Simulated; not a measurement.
# C2H5IO: harmonic frequencies at the relaxed geometry from a Python script

At which frequencies does C2H5IO vibrate? Wanted for C2H5IO: harmonic frequencies at the relaxed geometry. SMILES: COCI.

All numbers are computed with the Python package of the program. Level of theory: PBE0/def2-SVP.

**1. Starting point**

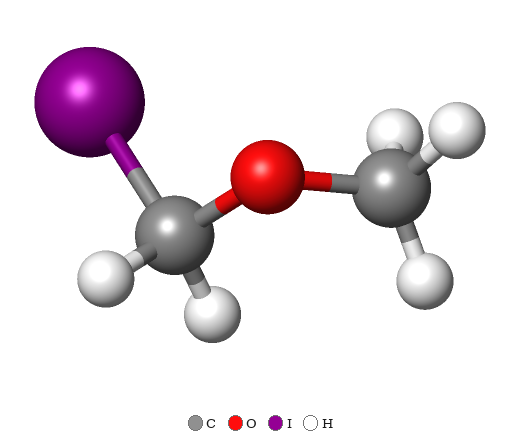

The structure that the script starts from, seen from a chosen angle (carbon grey, oxygen red, iodine purple, hydrogen white).

The script reads c2h5io.xyz:

```xyz
9

C     0.50040    0.49450   -0.98770
O     0.37750    0.60980    0.41750
C    -0.26770   -0.53340    0.98680
I    -2.22160   -0.13660    1.29040
H     1.08250   -0.30950   -1.32340
H     0.90720    1.47850   -1.36900
H    -0.51790    0.44640   -1.43620
H     0.28250   -0.68010    1.96480
H    -0.05450   -1.41590    0.43970
```

**2. Script**

The input, freq_c2h5io.py:

```python
import itertools

import dft as az
from ase import Atoms
from ase.data import atomic_numbers, covalent_radii
from ase.thermochemistry import IdealGasThermo
import numpy as np

mol = az.Crystal.molecule_from_extxyz("c2h5io.xyz")

base = (
    mol.calculation()
    .basis(gaussian="def2-SVP")
    .functional("PBE0")
)
symbols = [site.symbol for site in mol.cartesian_sites]
start = np.array([site.position_ang for site in mol.cartesian_sites], dtype=float)
report = base.relax(force_tolerance=0.003).run().report
end = np.array(report["positions_ang"])

radius = [covalent_radii[atomic_numbers[s]] for s in symbols]
span = lambda where, i, j: np.linalg.norm(where[i] - where[j])
bonded = [(i, j) for i, j in itertools.combinations(range(len(symbols)), 2) if min(span(start, i, j), span(end, i, j)) < 1.2 * (radius[i] + radius[j])]
print("pair        before    after (A)")
for i, j in bonded:
    print(f"{symbols[i]}{i}-{symbols[j]}{j}".ljust(10), f"{span(start, i, j):8.4f} {span(end, i, j):8.4f}")

minimum = az.Crystal.molecule()
for symbol, place in zip(symbols, end):
    minimum = minimum.atom(symbol, place.tolist())
vibrating = (
    minimum.calculation()
    .basis(gaussian="def2-SVP")
    .functional("PBE0")
    .phonons(temperatures=(100, 500, 100))
)
vib = vibrating.run().report["vibrations"]
sums = vib["harmonic_sums"]
modes = [m["omega_inv_cm"] for m in sums["modes_at_gamma"] if m["rigid_motion"] == "no"]
print("frequencies (1/cm):", " ".join(f"{w:.0f}" for w in modes))
print("imaginary modes:", sum(w < 0 for w in modes), " zero-point energy:", round(sums["zero_point_energy_ev"], 4), "eV")
gas = IdealGasThermo(vib_energies=[w / 8065.544 for w in modes if w > 0], geometry="linear" if len(modes) == 3 * len(symbols) - 5 else "nonlinear",
                     atoms=Atoms(symbols, positions=end), symmetrynumber=1, spin=0.0)
print(f"H(298 K) - E = {gas.get_enthalpy(298.15, verbose=False):.4f} eV")
print(f"S(298 K, 1 bar) = {96485.33 * gas.get_entropy(298.15, 1e5, verbose=False):.1f} J/(mol K) with symmetry number 1")
```

**3. Launch**

The run is started by

```
> python freq_c2h5io.py
```

Output:

```text
pair        before    after (A)
C0-O1        1.4153   1.4043
C0-H4        1.0478   1.1055
C0-H5        1.1310   1.0970
C0-H6        1.1137   1.1046
O1-C2        1.4308   1.3462
C2-I3        2.0168   2.2375
C2-H7        1.1317   1.0950
C2-H8        1.0600   1.1024
frequencies (1/cm): 137 175 282 414 529 870 1012 1164 1176 1209 1289 1317 1450 1458 1475 1488 3021 3080 3106 3189 3218
imaginary modes: 0  zero-point energy: 1.9257 eV
H(298 K) - E = 2.0938 eV
S(298 K, 1 bar) = 320.8 J/(mol K) with symmetry number 1
```

It took 3.9 min on 1 thread of Arm Neoverse V1, shared host; peak memory 0.34 GiB.

**4. The engine's runs**

The 2 runs, in the order started:

| run | kind of run | energy from run 1 (eV) | SCF cycles in all | CPU time (s) |
| --- | --- | --- | --- | --- |
| 1 | relaxation | 0.0000 | 86 | 51 |
| 2 | phonons | 0.0000 | 341 | 180 |

**5. Path of the relaxation of run 1**

Step by step:

| step | E - E(step 1) (eV) | largest force component (eV/Å) |
| --- | --- | --- |
| 1 | 0.0000 | 3.9963 |
| 2 | -0.4720 | 2.0214 |
| 3 | -0.5925 | 0.9419 |
| 4 | -0.6106 | 0.3816 |
| 5 | -0.6238 | 0.2427 |
| 6 | -0.6299 | 0.0911 |
| 7 | -0.6304 | 0.0265 |
| 8 | -0.6305 | 0.0037 |
| 9 | -0.6305 | 0.0012 |

Step 1 is the start.

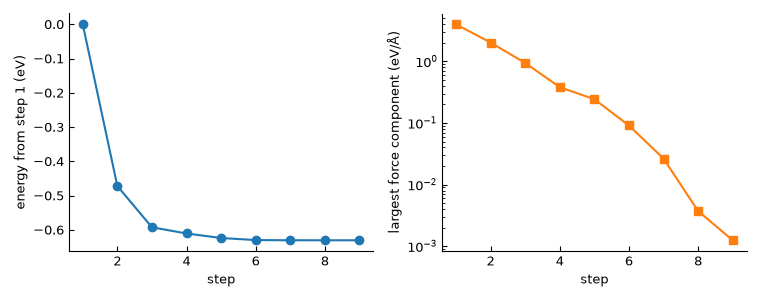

Energy and largest force along the relaxation.

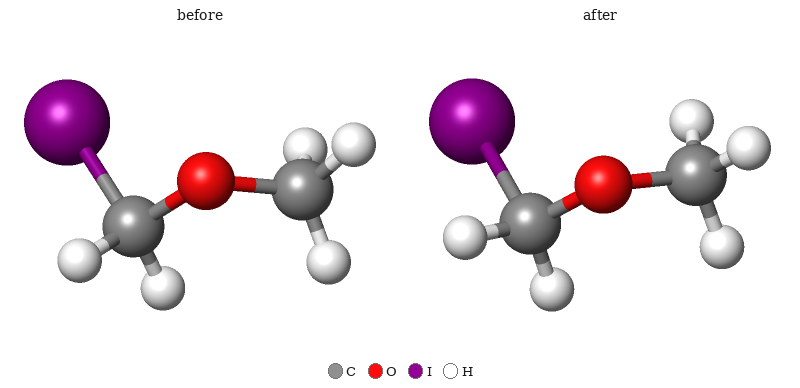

The structure before (left) and after (right) the relaxation, drawn at the same scale.

Before: Bond lengths: C1–O2 1.415 Å, O2–C3 1.431 Å, C3–I4 2.017 Å, C1–H5 1.048 Å, C1–H6 1.131 Å, C1–H7 1.114 Å, C3–H8 1.132 Å, C3–H9 1.060 Å. Angles: C1–O2–C3 111.7°, O2–C1–H5 115.4°, O2–C1–H6 107.2°, O2–C1–H7 108.9°, H5–C1–H6 111.1°, H5–C1–H7 110.2°, H6–C1–H7 103.3°, O2–C3–I4 109.9°, O2–C3–H8 103.2°, O2–C3–H9 111.7°, I4–C3–H8 111.5°, I4–C3–H9 115.9°, H8–C3–H9 103.9°.

After: Bond lengths: C1–O2 1.404 Å, O2–C3 1.346 Å, C3–I4 2.237 Å, C1–H5 1.105 Å, C1–H6 1.097 Å, C1–H7 1.105 Å, C3–H8 1.095 Å, C3–H9 1.102 Å. Angles: C1–O2–C3 115.9°, O2–C1–H5 111.3°, O2–C1–H6 107.3°, O2–C1–H7 110.7°, H5–C1–H6 109.3°, H5–C1–H7 108.8°, H6–C1–H7 109.4°, O2–C3–I4 114.1°, O2–C3–H8 109.8°, O2–C3–H9 114.5°, I4–C3–H8 103.2°, I4–C3–H9 102.3°, H8–C3–H9 112.3°.

**6. Vibrations**

Frequencies (cm⁻¹; negative: imaginary): 137, 175, 282, 414, 529, 870, 1012, 1164, 1176, 1209, 1289, 1317, 1450, 1458, 1475, 1488, 3021, 3080, 3106, 3189, 3218.

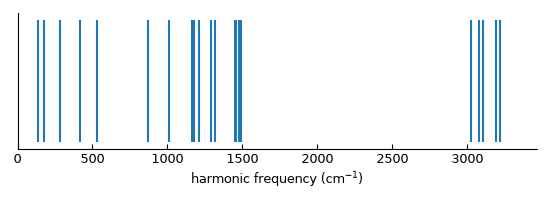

The harmonic frequencies as lines of equal height (no intensities).

**7. What came out**

| quantity | value |
| --- | --- |
| runs compared | 2 |
| moves of the relaxation of run 1 | 8 |
| energy gained in run 1 | 0.630 eV |
| last largest force component of run 1 | 0.0012 eV/Å |
| highest frequency | 3218 cm⁻¹ |
| imaginary modes | 0 |
| zero-point energy | 1.926 eV |

What this shows: Run 1: After 8 moves the largest shift is 0.326 Å, of atom 4 (I). All frequencies are real, so the geometry is a minimum. The values are harmonic; measured fundamentals also hold anharmonic shifts, mostly downward for stretches. Reading the output:
- The frequencies are harmonic and unscaled, in a modest basis.
- def2 sets replace the cores of elements past krypton by effective core potentials.
- The result belongs to the one conformer reached from this start, and soft torsions count as harmonic oscillators.
- The entropy takes a symmetry number of 1; a symmetric molecule's is lower by R ln(sigma).
